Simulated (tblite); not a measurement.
**Geometry relaxation, with input and output: CH10FNSi3**

CH10FNSi3, SMILES C[SiH2]N[SiH2][SiH2]F, computed with GFN2-xTB geometry optimisation, gas phase (tblite 0.8.0).

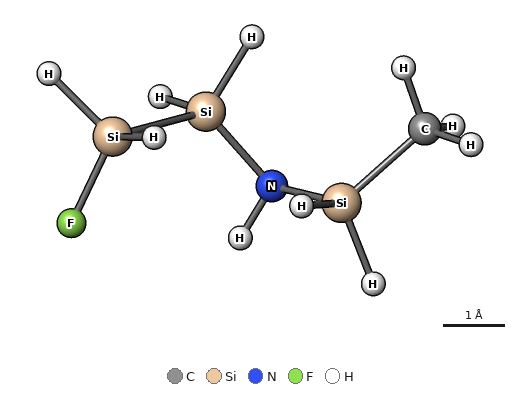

The input geometry (ball-and-stick view, seen at a tilt). Bond lengths as drawn: C–H 1.09 to 1.10 Å, C–Si 1.85 Å, F–Si 1.62 Å, H–N 1.03 Å, H–Si 1.47 to 1.49 Å, N–Si 1.68 to 1.70 Å and Si–Si 2.37 Å.

## Input
```
{"job": {"xc": "GFN2-xTB", "basis": "xTB", "kind": "relax"}, "charge": 0, "multiplicity": 1}
C      2.604300    -0.368100    -0.151700
Si     0.948600    -0.775900    -0.881100
N      0.004000     0.571300    -1.197300
Si    -0.760900     1.221600     0.176200
Si    -2.504900    -0.038700     1.160300
F     -3.522400    -0.520600     0.001200
H      3.148600     0.333500    -0.794300
H      2.510200     0.099900     0.842000
H      3.215700    -1.266600    -0.034500
H      0.186000    -1.708100    -0.000900
H      1.127200    -1.456000    -2.175700
H     -0.712600     0.332300    -1.892500
H      0.277600     1.525000     1.207000
H     -1.323700     2.508600    -0.263200
H     -3.251800     0.790500     2.149700
H     -1.953500    -1.239700     1.843500
```

The first line tells a small driver script what to run in tblite; the rest is the geometry in Å.

Hardware: 1 CPU thread, shared host.

Launch command:
```bash
OMP_NUM_THREADS=1 python <driver script> task.json out
```

## The program's output
```
step      E/eV     max force
  0    -548.70369    2.705
  1    -548.87732    0.812
  2    -548.93045    0.685
  3    -548.97964    0.736
  4    -549.02259    0.668
  5    -549.05299    0.498
  6    -549.07448    0.343
  7    -549.08835    0.307
  8    -549.10147    0.269
  9    -549.11045    0.272
 10    -549.11726    0.231
 11    -549.12517    0.253
 12    -549.13336    0.268
 13    -549.14054    0.291
 14    -549.14571    0.217
 15    -549.14921    0.160
 16    -549.15186    0.193
 17    -549.15432    0.153
 18    -549.15665    0.115
 19    -549.15894    0.123
 20    -549.16113    0.134
 21    -549.16280    0.096
 22    -549.16387    0.083
 23    -549.16466    0.077
 24    -549.16545    0.075
 25    -549.16629    0.085
 26    -549.16710    0.083
 27    -549.16776    0.060
 28    -549.16824    0.079
 29    -549.16863    0.044
 30    -549.16903    0.044
 31    -549.16931    0.046
 32    -549.16959    0.034
 33    -549.16979    0.036
 34    -549.17002    0.038
 35    -549.17034    0.064
 36    -549.17077    0.080
 37    -549.17121    0.072
 38    -549.17154    0.041
 39    -549.17177    0.046
 40    -549.17203    0.069
 41    -549.17243    0.083
 42    -549.17291    0.072
 43    -549.17327    0.038
 44    -549.17347    0.033
 45    -549.17361    0.030
 46    -549.17378    0.035
 47    -549.17408    0.051
 48    -549.17447    0.055
 49    -549.17484    0.041
 50    -549.17504    0.028
 51    -549.17513    0.022
 52    -549.17522    0.030
 53    -549.17534    0.033
 54    -549.17549    0.034
 55    -549.17562    0.025
 56    -549.17569    0.019
 57    -549.17572    0.013
 58    -549.17575    0.015
 59    -549.17580    0.020
 60    -549.17585    0.018
 61    -549.17590    0.016
 62    -549.17594    0.019
 63    -549.17600    0.022
 64    -549.17608    0.033
 65    -549.17622    0.041
 66    -549.17637    0.033
 67    -549.17650    0.033
 68    -549.17661    0.031
 69    -549.17677    0.040
 70    -549.17702    0.059
 71    -549.17730    0.057
 72    -549.17754    0.033
 73    -549.17773    0.035
 74    -549.17803    0.054
 75    -549.17856    0.077
 76    -549.17930    0.096
 77    -549.17999    0.070
 78    -549.18037    0.048
 79    -549.18048    0.044
 80    -549.18073    0.043
 81    -549.18107    0.048
 82    -549.18168    0.063
 83    -549.18243    0.067
 84    -549.18308    0.053
 85    -549.18343    0.072
 86    -549.18366    0.047
 87    -549.18398    0.039
 88    -549.18430    0.087
 89    -549.18489    0.051
 90    -549.18517    0.052
 91    -549.18543    0.052
 92    -549.18568    0.049
 93    -549.18594    0.049
 94    -549.18614    0.030
 95    -549.18626    0.023
 96    -549.18635    0.025
 97    -549.18642    0.023
 98    -549.18655    0.018
 99    -549.18661    0.020
100    -549.18670    0.020
101    -549.18676    0.020
102    -549.18685    0.017
103    -549.18691    0.016
104    -549.18696    0.015
105    -549.18699    0.017
106    -549.18705    0.020
107    -549.18715    0.026
108    -549.18727    0.033
109    -549.18739    0.034
110    -549.18749    0.028
111    -549.18760    0.021
112    -549.18771    0.022
113    -549.18782    0.022
114    -549.18790    0.028
115    -549.18798    0.022
116    -549.18806    0.024
117    -549.18815    0.021
118    -549.18825    0.021
119    -549.18833    0.025
120    -549.18839    0.021
121    -549.18845    0.020
122    -549.18851    0.015
123    -549.18857    0.016
124    -549.18861    0.018
125    -549.18868    0.018
126    -549.18874    0.016
127    -549.18879    0.019
128    -549.18886    0.020
129    -549.18896    0.026
130    -549.18907    0.023
131    -549.18918    0.022
132    -549.18927    0.021
133    -549.18934    0.026
134    -549.18943    0.028
135    -549.18955    0.029
136    -549.18980    0.029
137    -549.18995    0.026
138    -549.19007    0.024
139    -549.19015    0.035
140    -549.19021    0.043
141    -549.19032    0.025
142    -549.19043    0.025
143    -549.19051    0.031
144    -549.19061    0.035
145    -549.19075    0.039
146    -549.19095    0.040
147    -549.19117    0.039
148    -549.19136    0.042
149    -549.19152    0.048
150    -549.19166    0.058
151    -549.19188    0.037
152    -549.19211    0.038
153    -549.19237    0.037
154    -549.19263    0.049
155    -549.19299    0.051
156    -549.19330    0.046
157    -549.19360    0.049
158    -549.19379    0.035
159    -549.19407    0.046
160    -549.19436    0.043
161    -549.19471    0.046
162    -549.19503    0.053
163    -549.19554    0.068
164    -549.19606    0.046
165    -549.19627    0.067
166    -549.19679    0.091
167    -549.19710    0.040
168    -549.19752    0.038
169    -549.19788    0.051
170    -549.19825    0.056
171    -549.19890    0.066
172    -549.19976    0.096
173    -549.20084    0.116
174    -549.20206    0.108
175    -549.20034    0.318
176    -549.20388    0.079
177    -549.20462    0.067
178    -549.20604    0.147
179    -549.20688    0.072
180    -549.20793    0.061
181    -549.21074    0.159
182    -549.21181    0.191
183    -549.21353    0.148
184    -549.21547    0.135
185    -549.21844    0.144
186    -549.22141    0.145
187    -549.22263    0.132
188    -549.22460    0.122
189    -549.22725    0.161
190    -549.22859    0.120
191    -549.22992    0.144
192    -549.23194    0.101
193    -549.23382    0.133
194    -549.23523    0.126
195    -549.23631    0.128
196    -549.23768    0.083
197    -549.23884    0.070
198    -549.24058    0.091
199    -549.24141    0.082
200    -549.24196    0.067
201    -549.24236    0.048
202    -549.24284    0.065
203    -549.24331    0.046
204    -549.24364    0.057
205    -549.24389    0.040
206    -549.24411    0.039
207    -549.24433    0.045
208    -549.24463    0.046
209    -549.24498    0.055
210    -549.24544    0.062
211    -549.24588    0.076
212    -549.24630    0.047
213    -549.24663    0.036
214    -549.24690    0.037
215    -549.24717    0.041
216    -549.24775    0.070
217    -549.24848    0.084
218    -549.24928    0.090
219    -549.24992    0.089
220    -549.25035    0.058
221    -549.25082    0.080
222    -549.25135    0.065
223    -549.25223    0.048
224    -549.25314    0.073
225    -549.25370    0.059
226    -549.25431    0.066
227    -549.25506    0.062
228    -549.25567    0.071
229    -549.25619    0.073
230    -549.25661    0.057
231    -549.25688    0.085
232    -549.25723    0.037
233    -549.25746    0.030
234    -549.25771    0.033
235    -549.25798    0.041
236    -549.25822    0.041
237    -549.25842    0.041
238    -549.25867    0.036
239    -549.25897    0.050
240    -549.25930    0.036
241    -549.25953    0.040
242    -549.25968    0.028
243    -549.25978    0.045
244    -549.25989    0.026
245    -549.25999    0.025
246    -549.26011    0.026
247    -549.26032    0.028
248    -549.26047    0.032
249    -549.26058    0.038
250    -549.26069    0.033
251    -549.26081    0.032
252    -549.26101    0.028
253    -549.26111    0.024
254    -549.26120    0.026
255    -549.26126    0.018
256    -549.26133    0.017
257    -549.26140    0.026
258    -549.26149    0.023
259    -549.26163    0.029
260    -549.26189    0.033
261    -549.26212    0.043
262    -549.26233    0.050
263    -549.26258    0.061
264    -549.26291    0.060
265    -549.26354    0.051
266    -549.26386    0.054
267    -549.26418    0.092
268    -549.26466    0.051
269    -549.26493    0.043
270    -549.26538    0.063
271    -549.26562    0.054
272    -549.26581    0.044
273    -549.26623    0.033
274    -549.26647    0.052
275    -549.26680    0.056
276    -549.26716    0.048
277    -549.26745    0.033
278    -549.26775    0.040
279    -549.26792    0.030
280    -549.26803    0.027
281    -549.26813    0.025
282    -549.26821    0.025
283    -549.26828    0.021
284    -549.26837    0.022
285    -549.26846    0.023
286    -549.26856    0.021
287    -549.26865    0.018
288    -549.26871    0.020
289    -549.26876    0.018
290    -549.26881    0.017
291    -549.26887    0.018
292    -549.26892    0.017
293    -549.26896    0.016
294    -549.26899    0.021
295    -549.26904    0.023
296    -549.26911    0.022
297    -549.26918    0.024
298    -549.26924    0.022
299    -549.26929    0.017
300    -549.26932    0.017
301    -549.26937    0.022
302    -549.26946    0.032
303    -549.26954    0.032
304    -549.26961    0.024
305    -549.26966    0.015
306    -549.26969    0.015
307    -549.26973    0.013
308    -549.26975    0.010
309    -549.26977    0.009
310    -549.26978    0.009
311    -549.26979    0.011
312    -549.26980    0.010
313    -549.26981    0.006
314    -549.26982    0.007
315    -549.26983    0.006
316    -549.26984    0.007
317    -549.26985    0.007
318    -549.26986    0.009
319    -549.26987    0.010
320    -549.26988    0.007
321    -549.26989    0.005
322    -549.26989    0.005
323    -549.26990    0.005
324    -549.26990    0.006
325    -549.26991    0.006
326    -549.26991    0.005
327    -549.26992    0.007
328    -549.26992    0.006
329    -549.26993    0.007
330    -549.26993    0.006
331    -549.26994    0.005
332    -549.26995    0.006
333    -549.26995    0.008
334    -549.26996    0.008
335    -549.26997    0.008
336    -549.26999    0.011
337    -549.27001    0.016
338    -549.27004    0.019
339    -549.27007    0.016
340    -549.27011    0.019
341    -549.27015    0.024
342    -549.27020    0.022
343    -549.27024    0.026
344    -549.27027    0.019
345    -549.27029    0.012
346    -549.27030    0.012
347    -549.27031    0.010
348    -549.27033    0.011
349    -549.27034    0.010
350    -549.27036    0.009
351    -549.27037    0.007
352    -549.27039    0.007
353    -549.27040    0.008
354    -549.27041    0.010
355    -549.27042    0.008
356    -549.27043    0.007
357    -549.27044    0.005
358    -549.27045    0.006
359    -549.27045    0.007
360    -549.27046    0.006
361    -549.27046    0.005
362    -549.27047    0.005
363    -549.27047    0.005
364    -549.27048    0.004
365    -549.27048    0.003
366    -549.27048    0.003
367    -549.27049    0.004
368    -549.27049    0.004
369    -549.27049    0.003
```

## Trajectory as extended XYZ (Å, eV, eV/Å), 7 of the 12 frames kept, from step=0 to step=369
```
16
Properties=species:S:1:pos:R:3:forces:R:3 step=0 energy=-548.70369
C     2.6043   -0.3681   -0.1517    0.7650   0.4930   0.6130
Si    0.9486   -0.7759   -0.8811    0.6840  -2.6080  -0.2150
N     0.0040    0.5713   -1.1973   -1.3420   0.7170  -1.2930
Si   -0.7609    1.2216    0.1762   -1.1880   0.9550   1.6940
Si   -2.5049   -0.0387    1.1603    1.0300   0.5140   0.3380
F    -3.5224   -0.5206    0.0012   -0.0390  -0.0580   0.2290
H     3.1486    0.3335   -0.7943   -0.0940  -0.2150   0.2270
H     2.5102    0.0999    0.8420    0.0940  -0.1950  -0.4380
H     3.2157   -1.2666   -0.0345   -0.1510   0.2410  -0.0510
H     0.1860   -1.7081   -0.0009    0.2640   0.0260  -0.0710
H     1.1272   -1.4560   -2.1757    0.0130   0.0530   0.0200
H    -0.7126    0.3323   -1.8925    0.5500   0.4030   0.1260
H     0.2776    1.5250    1.2070   -0.2530  -0.1210  -0.3740
H    -1.3237    2.5086   -0.2632    0.1140   0.0450  -0.1010
H    -3.2518    0.7905    2.1497    0.0440  -0.4560  -0.4580
H    -1.9535   -1.2397    1.8435   -0.4920   0.2050  -0.2460
16
Properties=species:S:1:pos:R:3:forces:R:3 step=67 energy=-549.17650
C     2.6273   -0.3902   -0.1422   -0.0020   0.0110  -0.0040
Si    1.0173   -0.9454   -0.9727    0.0040   0.0090   0.0030
N    -0.0768    0.4028   -1.0657   -0.0200  -0.0110   0.0020
Si   -0.8639    1.2740    0.2146    0.0050   0.0030   0.0060
Si   -2.5067    0.0633    1.2892    0.0040   0.0030   0.0000
F    -3.5912   -0.4511    0.2002    0.0080  -0.0030   0.0010
H     3.1363    0.3711   -0.7261   -0.0140   0.0050  -0.0180
H     2.4404    0.0301    0.8416    0.0040  -0.0310   0.0090
H     3.3118   -1.2257   -0.0263   -0.0140   0.0140   0.0230
H     0.4180   -2.0409   -0.1938   -0.0020   0.0000  -0.0020
H     1.2444   -1.3632   -2.3598    0.0030   0.0070  -0.0050
H    -0.5179    0.5108   -1.9643    0.0010  -0.0090  -0.0030
H     0.1911    1.6457    1.1668    0.0080   0.0090   0.0040
H    -1.3563    2.4996   -0.4347    0.0050  -0.0100   0.0010
H    -3.3549    0.8150    2.2146    0.0080   0.0120  -0.0040
H    -2.1264   -1.1869    1.9473    0.0020  -0.0090  -0.0120
16
Properties=species:S:1:pos:R:3:forces:R:3 step=134 energy=-549.18943
C     2.4483   -0.4016    0.0634   -0.0120   0.0070   0.0090
Si    1.0912   -0.9618   -1.1283   -0.0010  -0.0040  -0.0030
N    -0.1529    0.2497   -1.1750    0.0060  -0.0050   0.0190
Si   -0.8358    1.2610    0.0642    0.0140   0.0080  -0.0020
Si   -2.3816    0.1597    1.3730    0.0240   0.0050  -0.0140
F    -3.6610   -0.2338    0.4596   -0.0050   0.0070   0.0020
H     2.7586    0.6176   -0.1467    0.0110  -0.0190   0.0060
H     2.1120   -0.4388    1.0956    0.0070   0.0060  -0.0070
H     3.3216   -1.0419   -0.0207   -0.0160   0.0210   0.0040
H     0.5582   -2.2620   -0.6842   -0.0080   0.0090  -0.0040
H     1.5910   -1.0672   -2.5047   -0.0020  -0.0010   0.0010
H    -0.7512    0.1551   -1.9806   -0.0080   0.0100  -0.0230
H     0.2918    1.7353    0.8754   -0.0070  -0.0030  -0.0050
H    -1.3888    2.4163   -0.6644    0.0050  -0.0260   0.0000
H    -2.9972    0.9613    2.4294   -0.0080  -0.0030   0.0080
H    -2.0119   -1.1400    1.9325    0.0000  -0.0120   0.0100
16
Properties=species:S:1:pos:R:3:forces:R:3 step=201 energy=-549.24236
C     1.9509   -0.5532    0.4747    0.0190   0.0150  -0.0420
Si    1.0764   -0.8805   -1.1729   -0.0070  -0.0180  -0.0100
N    -0.1000    0.3674   -1.4437    0.0080   0.0070  -0.0050
Si   -1.0592    1.3261   -0.3557   -0.0150   0.0050  -0.0180
Si   -1.7812    0.0337    1.4004    0.0320  -0.0250   0.0240
F    -3.3876    0.1843    1.5282    0.0160   0.0030  -0.0040
H     2.5773    0.3314    0.4065   -0.0060   0.0200   0.0350
H     1.2445   -0.3988    1.2849   -0.0130  -0.0060  -0.0020
H     2.5923   -1.3849    0.7478    0.0040  -0.0160  -0.0030
H     0.4061   -2.1905   -1.1451    0.0040   0.0010   0.0120
H     2.0259   -0.8330   -2.2940   -0.0270   0.0120   0.0210
H    -0.2219    0.6003   -2.4151   -0.0020   0.0060   0.0110
H    -0.2552    2.4759    0.1115   -0.0190  -0.0060  -0.0140
H    -2.1373    1.8787   -1.1937    0.0370  -0.0080   0.0010
H    -1.3383    0.4682    2.7277    0.0010   0.0010  -0.0050
H    -1.6003   -1.4162    1.3271   -0.0330   0.0100  -0.0030
16
Properties=species:S:1:pos:R:3:forces:R:3 step=234 energy=-549.25771
C     1.8282   -0.6330    0.5662   -0.0270   0.0010  -0.0010
Si    1.1735   -0.8405   -1.1973   -0.0040   0.0170  -0.0040
N    -0.1066    0.2972   -1.4856    0.0210   0.0090   0.0240
Si   -1.1182    1.2741   -0.4627    0.0010   0.0080  -0.0190
Si   -1.6874    0.1189    1.4358   -0.0140  -0.0160  -0.0040
F    -3.2106    0.5333    1.7972    0.0210   0.0000   0.0070
H     2.1199    0.3940    0.7650    0.0020  -0.0100  -0.0030
H     1.0824   -0.9134    1.3041    0.0140  -0.0030   0.0020
H     2.6993   -1.2618    0.7245   -0.0050   0.0160   0.0040
H     0.6536   -2.2043   -1.3861    0.0110   0.0060  -0.0030
H     2.2400   -0.5662   -2.1717   -0.0240  -0.0050  -0.0010
H    -0.2320    0.4957   -2.4647    0.0020  -0.0130  -0.0030
H    -0.4300    2.5477   -0.1599    0.0040  -0.0060  -0.0040
H    -2.2654    1.6264   -1.3164    0.0090   0.0040  -0.0060
H    -0.9817    0.4808    2.6666   -0.0020  -0.0040   0.0000
H    -1.7725   -1.3399    1.3736   -0.0100  -0.0050   0.0120
16
Properties=species:S:1:pos:R:3:forces:R:3 step=301 energy=-549.26937
C     1.7252   -0.6946    0.6065    0.0010   0.0050   0.0090
Si    1.3271   -0.7171   -1.2413    0.0070   0.0210  -0.0030
N    -0.2293    0.0093   -1.4813    0.0090   0.0020   0.0060
Si   -1.1345    1.1621   -0.5430    0.0100  -0.0050   0.0040
Si   -1.6729    0.2404    1.4928    0.0060   0.0020   0.0140
F    -3.0208    0.9888    1.9902    0.0010  -0.0050  -0.0020
H     1.7388    0.3188    0.9962   -0.0030  -0.0030   0.0000
H     0.9993   -1.2609    1.1820    0.0070  -0.0030  -0.0050
H     2.7034   -1.1283    0.7895   -0.0020  -0.0070   0.0040
H     1.2375   -2.0887   -1.7569   -0.0040  -0.0050  -0.0020
H     2.3657    0.0233   -1.9768   -0.0060  -0.0040   0.0000
H    -0.5452   -0.0727   -2.4336   -0.0040   0.0050  -0.0040
H    -0.3773    2.4250   -0.4122    0.0000  -0.0150  -0.0060
H    -2.2954    1.4690   -1.3925   -0.0170   0.0020  -0.0100
H    -0.7644    0.5035    2.6110   -0.0070  -0.0030  -0.0010
H    -2.0649   -1.1689    1.5578    0.0020   0.0150  -0.0020
16
Properties=species:S:1:pos:R:3:forces:R:3 step=369 energy=-549.27049
C     1.6947   -0.7710    0.6172    0.0010   0.0000   0.0010
Si    1.3550   -0.6624   -1.2397    0.0000   0.0010   0.0000
N    -0.2350   -0.0126   -1.4830   -0.0010   0.0000  -0.0010
Si   -1.1751    1.1361   -0.5749   -0.0010   0.0000   0.0030
Si   -1.6281    0.2933    1.5148    0.0000   0.0000   0.0010
F    -2.9775    1.0371    2.0150   -0.0010   0.0010   0.0000
H     1.6945    0.2110    1.0801    0.0000   0.0010   0.0000
H     0.9525   -1.3775    1.1269    0.0000  -0.0010  -0.0020
H     2.6672   -1.2179    0.7992   -0.0010   0.0000  -0.0010
H     1.3517   -1.9903   -1.8657    0.0000   0.0010   0.0000
H     2.3765    0.1853   -1.8765   -0.0020  -0.0020   0.0010
H    -0.5394   -0.1062   -2.4382    0.0010  -0.0020  -0.0010
H    -0.4795    2.4389   -0.5262    0.0000   0.0000   0.0010
H    -2.3718    1.3426   -1.4071    0.0010   0.0000  -0.0010
H    -0.6985    0.6197    2.5978    0.0000  -0.0010  -0.0010
H    -1.9947   -1.1171    1.6492    0.0010   0.0000   0.0000
```

## Summary

```tsv
quantity	value
outcome	converged
total energy	−549.2705 eV
wall time	4.1 s
peak memory	0.19 GiB
```

Hardware used: one thread of Arm Neoverse N1. The machine was shared with other jobs.
